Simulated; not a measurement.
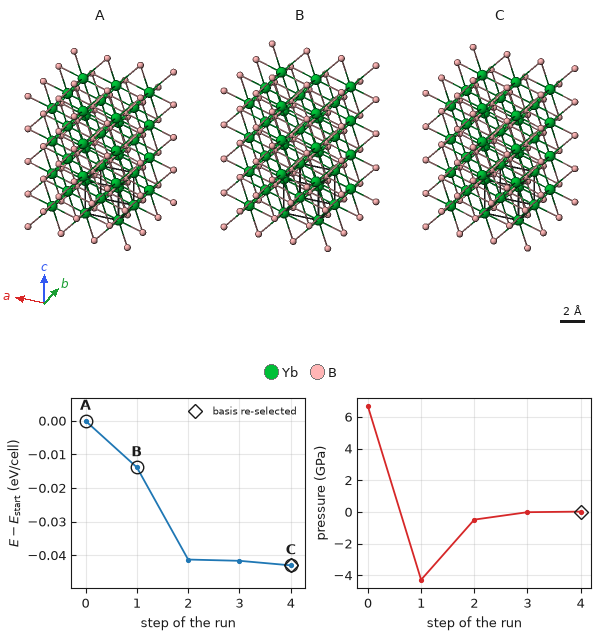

Frames of a relaxation of a crystal of YbB (a generated structure, set up in Pm-3m) (coarse preliminary run), marked on the history of the run. A ball-and-stick model of the cell of the calculation, repeated 2 × 2 × 3 with one cell outlined, seen from a free direction.

Level of theory: DFT PBE, scalar-relativistic, plane waves, PAW. (plane-wave cutoff 420 eV; k-point mesh 6 × 6 × 6; occupations gaussian; smearing width 0.1 eV; no spin polarisation; cell and atoms relaxed; force threshold 0.04 eV/Å; at most 70 steps)

**What happens along the run?**

No atom moves by more than 0.005 Å relative to the cell. Cell: a = b = c 3.093 → 3.167 Å (+2.4 %). Volume +7.4 %. Some distances before and after: Yb–Yb 3.093 → 3.167 Å, B–Yb 2.679 → 2.743 Å. The space group stays Pm-3m (No. 221). Over 3 accepted moves (4 points after the start) the energy falls by 43.0 meV per cell of the calculation. All forces vanish by symmetry, so only the cell relaxes. Pressure: 6.66 GPa at the start and 0.02 GPa at the end. At 1 point the geometry stayed and the basis and grid were re-selected for the new cell (energy shift of 1.4 meV per cell of the calculation at most each time). Energy changes below include the shifts from bases selected anew. From step 0 to 1: volume +13.8 %, energy −13.8 meV per cell of the calculation. From step 1 to 4: volume −5.7 %, energy −29.2 meV per cell of the calculation.

Limits of the set-up: 4f states are treated without a Hubbard U.

Timing: the PBE cell relaxation behind this (2 atoms in its input) took 4.2 s of wall time on one thread of Intel Xeon Platinum 8488C (Sapphire Rapids), with a peak memory of 0.44 GiB. Command: `dft run input.yaml --threads 1 --pin off --max-ram 2048MiB --backend cpu --events-out ev --progress --plain --runs-dir out`. The host was shared, so the time is rough. The program was a development build.
